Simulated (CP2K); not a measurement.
# NEXAFS of chlorobenzene from linear-response TDDFT

Where do the core excitations of chlorobenzene lie (C K edge), and which settings decide that?

Program: CP2K 2026.2. Level of theory: linear-response TDDFT with core-valence separation, all-electron GAPW. Results are calculated unless marked as measured.

## 1. The starting structure

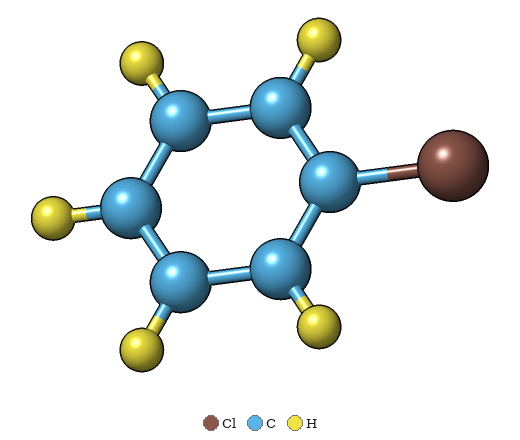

Start, viewed tilted; chlorine brown, carbon blue, hydrogen yellow.

Bond lengths: Cl1–C2 1.721 Å, C2–C3 1.394 Å, C3–C4 1.396 Å, C4–C5 1.396 Å, C5–C6 1.396 Å, C2–C7 1.394 Å, C6–C7 1.396 Å, C3–H8 1.086 Å, C4–H9 1.087 Å, C5–H10 1.087 Å, C6–H11 1.087 Å, C7–H12 1.086 Å. Angles: Cl1–C2–C3 119.8°, Cl1–C2–C7 119.8°, C3–C2–C7 120.5°, C2–C3–C4 119.7°, C2–C3–H8 120.5°, C4–C3–H8 119.8°, C3–C4–C5 120.0°, C3–C4–H9 120.0°, C5–C4–H9 120.0°, C4–C5–C6 120.1°, C4–C5–H10 119.9°, C6–C5–H10 119.9°, C5–C6–C7 120.0°, C5–C6–H11 120.0°.

## 2. Geometry

The start structure is a rough guess, built from the bonding pattern.

Input file run.inp:

```
&GLOBAL
  PROJECT mol
  RUN_TYPE GEO_OPT
  PRINT_LEVEL LOW
  PREFERRED_DIAG_LIBRARY SCALAPACK
&END GLOBAL
&MOTION
  &GEO_OPT
    OPTIMIZER BFGS
    MAX_ITER 60
    MAX_FORCE 6.0E-4
    MAX_DR 6.0E-3
    RMS_DR 3.0E-3
  &END GEO_OPT
&END MOTION
&FORCE_EVAL
  &DFT
    BASIS_SET_FILE_NAME BASIS_MOLOPT_UZH
    POTENTIAL_FILE_NAME POTENTIAL_UZH
    CHARGE 0
    &MGRID
      CUTOFF 320
      REL_CUTOFF 40
    &END MGRID
    &SCF
      EPS_SCF 1.0E-6
      MAX_SCF 60
    &END SCF
    &XC
      &XC_FUNCTIONAL PBE
      &END XC_FUNCTIONAL
    &END XC
  &END DFT
  &SUBSYS
    &CELL
      ABC 13 13 13
      PERIODIC XYZ
    &END CELL
    &TOPOLOGY
      &CENTER_COORDINATES
      &END CENTER_COORDINATES
    &END TOPOLOGY
    &COORD
      Cl    3.051700    0.222700   -0.001600
      C     1.335300    0.097400   -0.000700
      C     0.556800    1.254000    0.012600
      C    -0.835200    1.151500    0.013300
      C    -1.442000   -0.105200    0.000700
      C    -0.659200   -1.260500   -0.012600
      C     0.733000   -1.159900   -0.013300
      H     1.026200    2.233800    0.022500
      H    -1.446300    2.050500    0.023700
      H    -2.526600   -0.184400    0.001300
      H    -1.133300   -2.238700   -0.022400
      H     1.339600   -2.061200   -0.023700
    &END COORD
    &KIND Cl
      BASIS_SET TZV2P-MOLOPT-PBE-GTH-q7
      POTENTIAL GTH-PBE-q7
    &END KIND
    &KIND C
      BASIS_SET TZV2P-MOLOPT-PBE-GTH-q4
      POTENTIAL GTH-PBE-q4
    &END KIND
    &KIND H
      BASIS_SET TZV2P-MOLOPT-PBE-GTH-q1
      POTENTIAL GTH-PBE-q1
    &END KIND
  &END SUBSYS
&END FORCE_EVAL
```

Started as:

```
$ OMP_NUM_THREADS=4 cp2k.psmp -i run.inp -o run.out
```

Numbers of over 12 decimals in the logs are rounded to 6 here.

What it wrote:

```text
 [... set-up and first SCF ...]
    15 DIIS/Diag.  0.40E-06    1.0     0.00000058       -52.0750239645 -3.72E-12
  *** SCF run converged in    15 steps ***
  Electronic density on regular grids:        -36.0000000001       -0.0000000001
  Core density on regular grids:               35.9999999970       -0.0000000030
  Total charge density on r-space grids:       -0.0000000031
  Total charge density g-space grids:          -0.0000000031
  Overlap energy of the core charge distribution:               3.08645e-06
[...]
Total charge density on r-space grids:       -0.0000000031
  Total charge density g-space grids:          -0.0000000031
  Overlap energy of the core charge distribution:               2.89605e-06
  Self energy of the core charge distribution:               -120.723493
  Core Hamiltonian energy:                                     35.119302
  Hartree energy:                                              48.623149
  Exchange-correlation energy:                                -15.094452
  Total energy:                                               -52.075491
 ENERGY| Total FORCE_EVAL ( QS ) energy [hartree]            -52.075491
```

The job ended after 70 s (4 threads of Arm Neoverse V1, shared host; peak memory 1.3 GiB; 3 min of CPU time).

The optimisation converged. Bond lengths (Å): Cl1–C2 1.747, C2–C3 1.398, C2–C7 1.397, C3–C4 1.397, C4–C5 1.398, C5–C6 1.399, C6–C7 1.397, C–H 1.089 to 1.090.

## 3. C K edge, PBEh(45%), aug-pc-1

One atom of each bonding pattern is excited: C2 (bonded to 2 C and Cl), C3 (bonded to 2 C and H), counted 2 times, C4 (bonded to 2 C and H), counted 2 times and C5 (bonded to 2 C and H).

Input file run.inp:

```
&GLOBAL
  PROJECT mol
  RUN_TYPE ENERGY
  PRINT_LEVEL LOW
  PREFERRED_DIAG_LIBRARY SCALAPACK
&END GLOBAL
&FORCE_EVAL
  &DFT
    BASIS_SET_FILE_NAME EMSL_BASIS_SETS
    POTENTIAL_FILE_NAME POTENTIAL
    AUTO_BASIS RI_XAS MEDIUM
    CHARGE 0
    &MGRID
      CUTOFF 300
      REL_CUTOFF 50
      NGRIDS 5
    &END MGRID
    &QS
      METHOD GAPW
    &END QS
    &POISSON
      PERIODIC NONE
      PSOLVER WAVELET
    &END POISSON
    &SCF
      SCF_GUESS ATOMIC
      EPS_SCF 1.0E-07
      MAX_SCF 60
    &END SCF
    &XC
      &XC_FUNCTIONAL
        &HYB_GGA_XC_PBEH
          _BETA 0.45
        &END HYB_GGA_XC_PBEH
      &END XC_FUNCTIONAL
      &HF
        FRACTION 0.45
        &MEMORY
          MAX_MEMORY 6000
        &END MEMORY
      &END HF
    &END XC
    &XAS_TDP
      &DONOR_STATES
        DEFINE_EXCITED BY_INDEX
        ATOM_LIST 2 3 4 5
        STATE_TYPES 1s 1s 1s 1s
        N_SEARCH 11
        LOCALIZE
      &END DONOR_STATES
      TAMM_DANCOFF T
      N_EXCITED 30
      GRID C 150 200
      &KERNEL
        RI_REGION 3
        &XC_FUNCTIONAL
          &HYB_GGA_XC_PBEH
            _BETA 0.45
          &END HYB_GGA_XC_PBEH
        &END XC_FUNCTIONAL
        &EXACT_EXCHANGE
          FRACTION 0.45
        &END EXACT_EXCHANGE
      &END KERNEL
    &END XAS_TDP
    &LOCALIZE
    &END LOCALIZE
  &END DFT
  &SUBSYS
    &CELL
      ABC 14 14 14
      PERIODIC NONE
    &END CELL
    &TOPOLOGY
      &CENTER_COORDINATES
      &END CENTER_COORDINATES
    &END TOPOLOGY
    &COORD
      Cl    3.068373    0.222845   -0.001579
      C     1.325907    0.095584   -0.000651
      C     0.554478    1.260918    0.011775
      C    -0.838628    1.152110    0.012306
      C    -1.451445   -0.104684    0.000722
      C    -0.663834   -1.260335   -0.011669
      C     0.730553   -1.168508   -0.012189
      H     1.040531    2.234863    0.021679
      H    -1.446066    2.057153    0.023015
      H    -2.538059   -0.184155    0.001212
      H    -1.134016   -2.243750   -0.021748
      H     1.352205   -2.062041   -0.022872
    &END COORD
    &KIND Cl
      BASIS_SET aug-pc-1
      POTENTIAL ALL
    &END KIND
    &KIND C
      BASIS_SET aug-pc-1
      POTENTIAL ALL
    &END KIND
    &KIND H
      BASIS_SET aug-pc-1
      POTENTIAL ALL
    &END KIND
  &END SUBSYS
&END FORCE_EVAL
```

What it wrote:

```text
[banner, memory and clock lines left out]
 [... set-up lines ...]
 [... banner ...]
 TOTAL NUMBERS AND MAXIMUM NUMBERS
  Total number of            - Atomic kinds:                                   3
                             - Atoms:                                         12
                             - Shell sets:                                    81
                             - Shells:                                        90
                             - Primitive Cartesian functions:                148
                             - Cartesian basis functions:                    224
                             - Spherical basis functions:                    210
  Maximum angular momentum of the orbital basis functions:                     2
 SCF PARAMETERS         Density guess:                                    ATOMIC
                        max_scf:                                              60
                        max_scf_history:                                       0
                        max_diis:                                              4
                        eps_scf:                                        1.00E-07
                        eps_scf_history:                                0.00E+00
                        eps_diis:                                       1.00E-01
                        eps_eigval:                                     1.00E-05
                        level_shift [a.u.]:                             0.000000
                        Mixing method:                           DIRECT_P_MIXING
                        No outer SCF
 Extrapolation method: initial_guess
 Number of electrons:                                                         58
 Number of occupied orbitals:                                                 29
 Number of molecular orbitals:                                                29
 Number of orbital functions:                                                210
 Number of independent orbital functions:                                    210
 SCF WAVEFUNCTION OPTIMIZATION
  Step     Update method      Time    Convergence         Total energy    Change
     1 P_Mix/Diag. 0.40E+00   12.1     2.76148559      -693.5400687428 -6.94E+02
     2 P_Mix/Diag. 0.40E+00    2.7     1.82415383      -692.4484697269  1.09E+00
     3 P_Mix/Diag. 0.40E+00    2.7     1.05450958      -691.9482103419  5.00E-01
     4 P_Mix/Diag. 0.40E+00    2.6     0.59331926      -691.7065687219  2.42E-01
     5 P_Mix/Diag. 0.40E+00    2.7     0.32501234      -691.5832801696  1.23E-01
     6 P_Mix/Diag. 0.40E+00    2.7     0.17197386      -691.5173506611  6.59E-02
     7 P_Mix/Diag. 0.40E+00    2.7     0.08616840      -691.4807841766  3.66E-02
     8 DIIS/Diag.  0.17E-02    2.7     0.04189329      -691.4599617040  2.08E-02
     9 DIIS/Diag.  0.12E-03    2.7     0.00058783      -691.4304215900  2.95E-02
    10 DIIS/Diag.  0.10E-03    2.7     0.00254236      -691.4304216435 -5.35E-08
    11 DIIS/Diag.  0.83E-04    2.8     0.00102085      -691.4304216981 -5.46E-08
    12 DIIS/Diag.  0.71E-05    2.8     0.00003284      -691.4304217142 -1.60E-08
    13 DIIS/Diag.  0.37E-05    2.8     0.00000974      -691.4304217144 -1.76E-10
    14 DIIS/Diag.  0.30E-05    2.7     0.00000356      -691.4304217144 -3.21E-11
    15 DIIS/Diag.  0.11E-05    2.7     0.00000203      -691.4304217144 -1.08E-11
    16 DIIS/Diag.  0.16E-06    2.7     0.00000068      -691.4304217144 -3.52E-12
    17 DIIS/Diag.  0.12E-06    2.7     0.00000025      -691.4304217144  1.02E-12
    18 DIIS/Diag.  0.13E-07    2.7     0.00000001      -691.4304217144  0.00E+00
  *** SCF run converged in    18 steps ***
  Electronic density on regular grids:        -40.6849103344       17.3150896656
  Core density on regular grids:               58.0000000000       -0.0000000000
  Hard and soft densities (Lebedev):         -354.5351570969     -337.2200678061
  Total Rho_soft + Rho1_hard - Rho1_soft      -57.9999996252
  Total charge density (r-space):               0.0000003748
  Total Rho_soft + Rho0_soft (g-space):        -0.0000003781
  Overlap energy of the core charge distribution:               1.15149e-05
  Self energy of the core charge distribution:               -380.571276
  Core Hamiltonian energy:                                   -307.244937
  Hartree energy:                                             127.135406
  Exchange-correlation energy:                                -11.299570
  Hartree-Fock Exchange energy:                               -27.159701
  GAPW| Exc from hard and soft atomic rho1:                   -23.784755
  GAPW| local Eh = 1 center integrals:                        -68.505599
  Total energy:                                              -691.430422
  !===========================================================================!
  !                              XAS TDP                                      !
  !    Starting TDDFPT driven X-rays absorption spectroscopy calculations     !
  !===========================================================================!
  # Create and initialize the XAS_TDP environment
 LOCALIZE| The spread relative to a set of orbitals is computed
 LOCALIZE| Orbitals to be localized: Those with index between          1 and       11
 LOCALIZE| Spread defined by the Berry phase operator
 LOCALIZE| Optimal unitary transformation generated by Jacobi algorithm
  XAS_TDP| Reference calculation: Restricted Closed-Shell Kohn-Sham
  XAS_TDP| Tamm-Dancoff Approximation (TDA): On
  XAS_TDP| Transition Dipole Representation: VELOCITY
  XAS_TDP| EPS_PGF_XAS: 1.0E-05 (= EPS_PGF_ORB)
  XAS_TDP| EPS_FILTER: 1.0E-10
  XAS_TDP| Radial Grid(s) Info: Kind,  na,  nr
                                   C, 150, 200
  XAS_TDP| RI Region's Radius:  3.00 Ang
  XAS_TDP| XC Kernel Functional(s) used for the kernel:
 [... set-up lines ...]
  XAS_TDP| Exact Exchange Kernel: Yes
  EXACT_EXCHANGE| Scale: 0.450
  EXACT_EXCHANGE| Potential : Coulomb
  EXACT_EXCHANGE| EPS_SCREENING: 1.0E-08
  XAS_TDP| Overlap matrix occupation:  1.00
  # Localizing core orbitals for better identification
    Spread Functional     sum_in -w_i ln(|z_in|^2)    sum_in w_i(1-|z_in|^2)
                          sum_in w_i(1-|z_in|^2)/n
    Initial Spread (Berry) :                25.4079361546       22.8081278605
                                             2.0734661691
    Localization by iterative Jacobi rotation
    Localization  for spin   1 converged in   1911 iterations
    Spread Functional     sum_in -w_i ln(|z_in|^2)    sum_in w_i(1-|z_in|^2)
                          sum_in w_i(1-|z_in|^2)/n
    Total Spread (Berry) :                   1.2797692433        1.2781410797
                                             0.1161946436
  # Diagonalize localized MOs wrt the KS matrix in the subspace of each excited
    atom for better donor state identification.
  # Assign the relevant subset of the   11  lowest energy MOs to excited atoms
                    Associated    Associated        Distance to   MO spread (Ang^2)
  Spin  MO index    atom index     atom kind    MO center (Ang)   -w_i ln(|z_ij|^2)
     1         2             2             C          6.557E-05           2.772E-02
     1         4             3             C          2.362E-05           2.774E-02
     1         6             4             C          1.598E-05           2.774E-02
     1         7             5             C          1.470E-05           2.774E-02
  # Integrating the xc kernel on the atomic grids ...
      Excited atom, natoms in RI_REGION:
                 2                    9
                 3                    9
                 4                    9
                 5                    9
  # Computing the RI 3-center Coulomb integrals ...
  # Computing the RI 3-center Exchange integrals for batch    1(/   2) of 2 atoms of kind: C
  # Start of calculations for donor state of type 1s for atom   3 of kind C
    The following localized MO(s) have been associated with the donor state(s)
    based on the overlap with the components of a minimal STO basis:
                                             Spin   MO index     overlap(sum)
                                                1          4          0.98711
    The next best overlap for spin 1 is 0.00000 for MO with index    1
    Mulliken population analysis retricted to the associated MO(s) yields:
                                                  Spin  MO index     charge
                                                     1         4      0.986
    Calculations done:
    First singlet XAS excitation energy (eV):                281.231598
  # Start of calculations for donor state of type 1s for atom   4 of kind C
    The following localized MO(s) have been associated with the donor state(s)
    based on the overlap with the components of a minimal STO basis:
                                             Spin   MO index     overlap(sum)
                                                1          6          0.98811
    The next best overlap for spin 1 is 0.00000 for MO with index    1
    Mulliken population analysis retricted to the associated MO(s) yields:
                                                  Spin  MO index     charge
                                                     1         6      0.988
    Calculations done:
    First singlet XAS excitation energy (eV):                281.175375
  # Computing the RI 3-center Exchange integrals for batch    2(/   2) of 2 atoms of kind: C
  # Start of calculations for donor state of type 1s for atom   2 of kind C
    The following localized MO(s) have been associated with the donor state(s)
    based on the overlap with the components of a minimal STO basis:
                                             Spin   MO index     overlap(sum)
                                                1          2          0.98758
    The next best overlap for spin 1 is 0.00000 for MO with index    1
    Mulliken population analysis retricted to the associated MO(s) yields:
                                                  Spin  MO index     charge
                                                     1         2      0.987
    Calculations done:
    First singlet XAS excitation energy (eV):                282.550695
  # Start of calculations for donor state of type 1s for atom   5 of kind C
    The following localized MO(s) have been associated with the donor state(s)
    based on the overlap with the components of a minimal STO basis:
                                             Spin   MO index     overlap(sum)
                                                1          7          0.98707
    The next best overlap for spin 1 is 0.00000 for MO with index    1
    Mulliken population analysis retricted to the associated MO(s) yields:
                                                  Spin  MO index     charge
                                                     1         7      0.986
    Calculations done:
    First singlet XAS excitation energy (eV):                281.177201
  !===========================================================================!
  !     End of TDDFPT driven X-rays absorption spectroscopy calculations      !
  !===========================================================================!
 ENERGY| Total FORCE_EVAL ( QS ) energy [hartree]           -691.430422
```

It took 75 s on 4 threads; peak memory 2.9 GiB; 3.7 min of CPU time.

210 basis functions. The leading line of an atom is its first one with 35 % of the strongest within 2.5 eV of its lowest line over the strength cut. The first lines with a strength over 0.0015, states within 0.01 eV together:

| atom | energy (eV) | states | strength, one atom |
| --- | --- | --- | --- |
| C2 (bonded to 2 C and Cl) | 282.55 | 1 | 0.0580 |
|  | 283.83 | 1 | 0.0541 |
|  | 288.74 | 2 | 0.0023 |
|  | 288.95 | 1 | 0.0052 |
|  | 289.09 | 1 | 0.0034 |
|  | 289.50 | 1 | 0.0032 |
|  | 289.82 | 1 | 0.0015 |
| C3 (bonded to 2 C and H), 2 alike | 281.23 | 1 | 0.0537 |
|  | 284.16 | 1 | 0.0126 |
|  | 285.30 | 1 | 0.0031 |
|  | 285.87 | 1 | 0.0029 |
|  | 286.74 | 1 | 0.0022 |
|  | 286.88 | 1 | 0.0025 |
|  | 287.08 | 1 | 0.0021 |
| C4 (bonded to 2 C and H), 2 alike | 281.18 | 1 | 0.0554 |
|  | 284.16 | 1 | 0.0107 |
|  | 285.26 | 1 | 0.0017 |
|  | 285.75 | 1 | 0.0035 |
|  | 286.14 | 1 | 0.0038 |
|  | 286.74 | 1 | 0.0062 |
|  | 287.51 | 2 | 0.0059 |
| C5 (bonded to 2 C and H) | 281.18 | 1 | 0.0544 |
|  | 284.07 | 1 | 0.0107 |
|  | 285.24 | 1 | 0.0032 |
|  | 285.65 | 2 | 0.0025 |
|  | 286.01 | 1 | 0.0028 |
|  | 286.61 | 1 | 0.0050 |
|  | 286.63 | 1 | 0.0049 |

On this uncorrected scale the thresholds (GW2X ionisation energy less its shift, from the run below) lie at C2 287.7, C3 286.3, C4 286.3 and C5 286.2 eV; lines above them are discretised continuum.

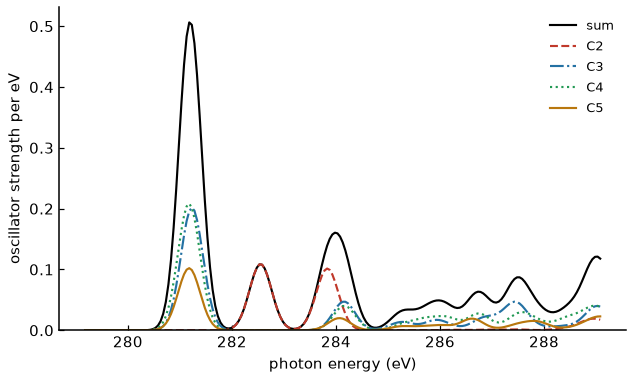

The C K spectrum of all atoms, Gaussian full width 0.5 eV.

(Continued in part 2 of 2.)

[Banner, clock and machine lines of the logs are left out without a mark of their own.]

[Logs are printed without paths, hosts, clocks, repeated set-up lines and the standing remarks that a program may print on its own settings, such as how far it seeks lower states.]

[Hosts, paths, dates, database ids (printed as entryN), source tags and the programs' standing remarks are cut or masked in the printed files.]
